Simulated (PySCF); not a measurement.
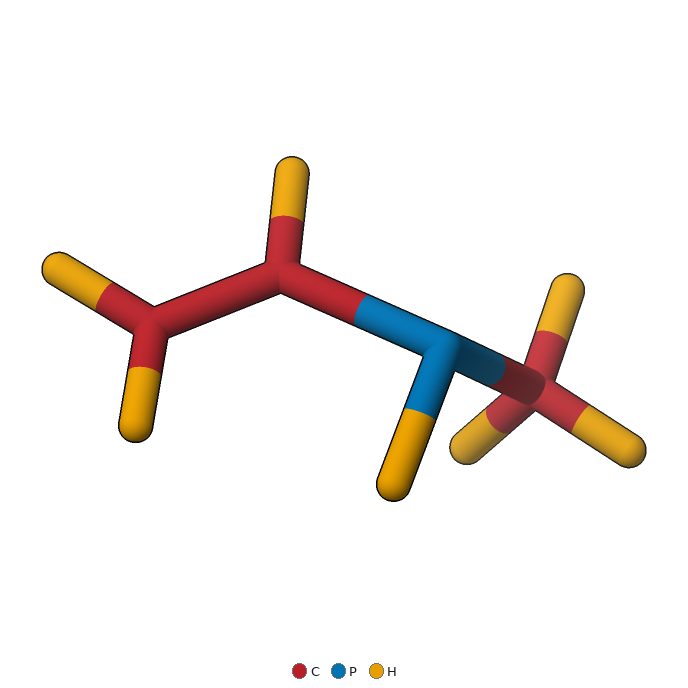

A stick model of a molecule. Every bond is drawn as one stick, whatever its order.

The geometry was computed by an optimisation with PBE0-D3(BJ)/def2-SVP. No frequency run is at hand to confirm it as a minimum.

Question: What is the molecular formula?

Answer: C₃H₇P, 11 atoms: 3 carbon, 7 hydrogen and 1 phosphorus.

Question: Count the bonded pairs by element.

Answer: 6 C–H, 2 C–P, 1 C–C, 1 P–H.

Question: Name some functional groups or characteristic bonds that it holds.

Answer: Among them: alkene.

Question: Does it have rings?

Answer: It has no ring.

Question: Which point group does it belong to?

Answer: C1.

The parts below concern this one geometry. Atoms keep their numbers from picture to picture.

**Geometry**

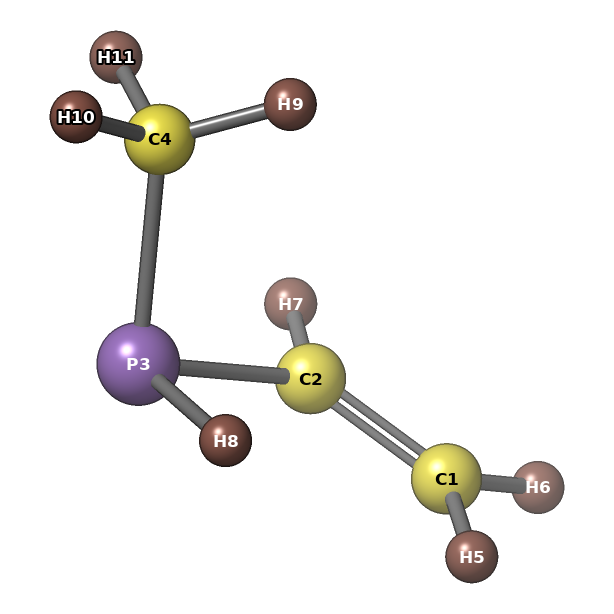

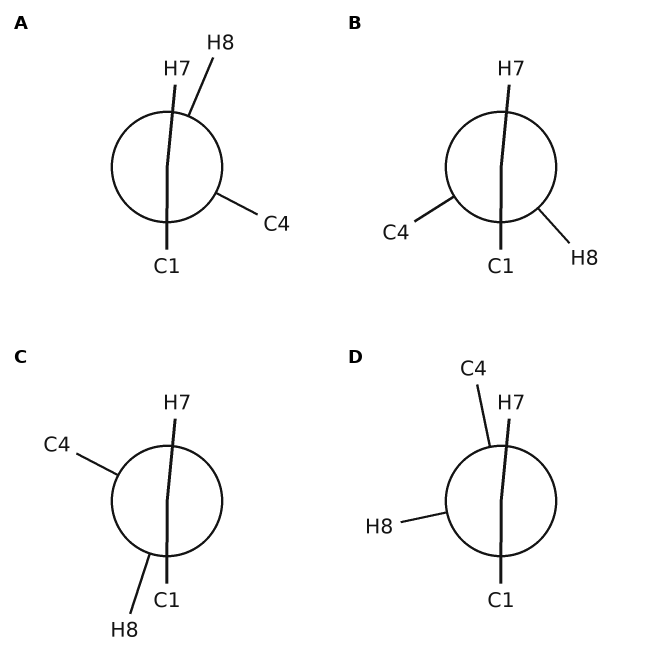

Distant atoms are faded towards the background colour. Bonds that would overlap in a projection are set slightly apart. No frequency run is at hand to confirm it as a minimum.

Question: Which Newman projection shows the view along C2–P3, with C2 in front?

Answer: C. The torsion angle C1–C2–P3–C4 is 118°, anticlinal.

**Core levels**

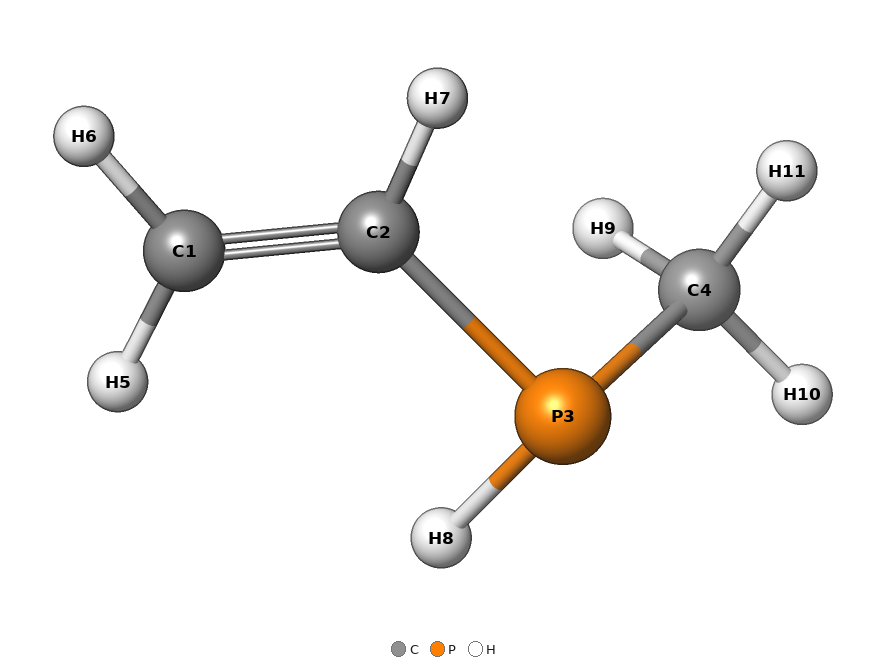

No frequency run is at hand to confirm it as a minimum. Level of theory: delta-SCF UKS SCAN, pcX-2 on the ionised atom, pcseg-1 elsewhere, spin-free X2C (PySCF 2.14.0).

Give the core-electron binding energies (to vacuum; p and d levels without spin–orbit splitting) of C1 1s, C2 1s, P3 1s, P3 2p, C4 1s.

```
atom  level  binding energy (eV)
  C1     1s                290.1
  C2     1s                290.4
  P3     1s               2149.9
  P3     2p                136.6
  C4     1s                290.6
```

**NMR shielding**

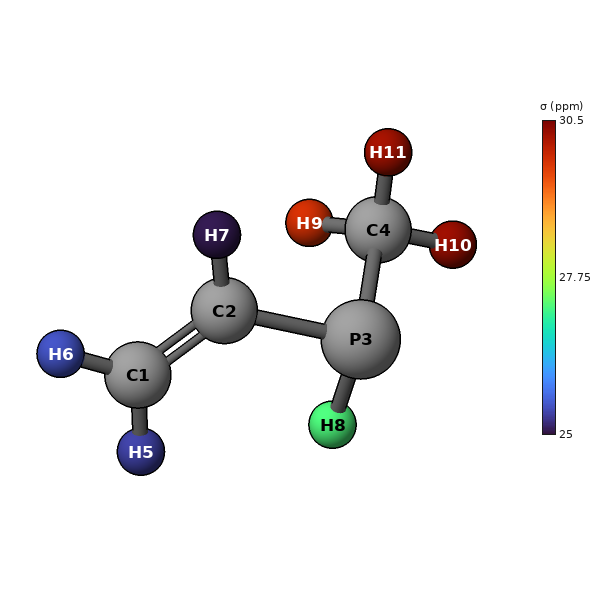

Atoms are coloured by their isotropic NMR shieldings (H only, the others grey). No frequency run is at hand to confirm it as a minimum. Method: GIAO PBE0/pcSseg-1 NMR shielding, non-relativistic, gas phase (PySCF 2.14.0).

Give the isotropic NMR shieldings of the H atoms atom by atom.

```
atom  σ (ppm)
  H5    25.38
  H6    25.51
  H7    25.07
  H8    27.24
  H9    29.81
 H10    30.28
 H11    30.22
```

**Electronic properties**

No frequency run is at hand to confirm it as a minimum. Level of theory: CAM-B3LYP/def2-SVPD, gas phase (PySCF 2.14.0). Excitations: vertical, linear response.

What does the calculation give?

- dipole moment: 1.17 D
- HOMO energy (Kohn–Sham orbital): −7.86 eV
- LUMO energy (Kohn–Sham orbital): 0.80 eV
- HOMO–LUMO gap: 8.66 eV
- mean static polarisability: 66.0 bohr³
- lowest vertical singlet excitation: 5.67 eV
- its oscillator strength: 0.209

Timing: 4 timed runs behind this (inputs of 11 atoms) took 5 to 17 s of wall time each, on one thread of Arm Neoverse V2. Of these: PBE0/pcSseg-1 NMR shielding, 5 s; PBE0-D3(BJ)/def2-SVP geometry optimisation, 12 s; TDDFT CAM-B3LYP/def2-SVPD, 17 s. The times give a sense of scale, and aren't a controlled comparison. The hosts were shared, so the times are rough.
